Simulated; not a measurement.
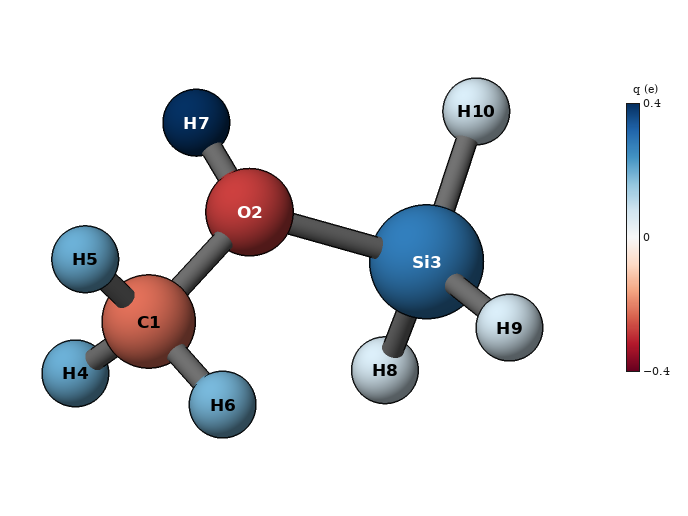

Atoms are coloured by their Mulliken charges. Charge +1, singlet. The geometry was computed by an optimisation with PBE0-D4/def2-TZVP. No frequency run is at hand to confirm it as a minimum. Properties computed with RKS PBE0-D4/def2-TZVP.

**Which atom carries the highest charge (most positive or least negative)?**

H7 (0.40 e).

**And the lowest?**

O2 (−0.28 e).

List the Mulliken charges.

```json
{"atom": "C1", "value (e)": "−0.22"}
{"atom": "O2", "value (e)": "−0.28"}
{"atom": "Si3", "value (e)": "0.28"}
{"atom": "H4", "value (e)": "0.20"}
{"atom": "H5", "value (e)": "0.20"}
{"atom": "H6", "value (e)": "0.19"}
{"atom": "H7", "value (e)": "0.40"}
{"atom": "H8", "value (e)": "0.07"}
{"atom": "H9", "value (e)": "0.08"}
{"atom": "H10", "value (e)": "0.08"}
```

Mulliken values depend strongly on the basis set and can even reverse the polarity of a bond.

Time and hardware: the PBE0-D4/def2-TZVP run behind this (10 atoms in its input) took 25 s of wall time on 2 threads of Arm Neoverse V1. Launch command: `dft run in.yaml --threads 2 --pin off --events-out ev --progress --plain --max-ram 4352MiB`. The host was shared, and the program was a development build.
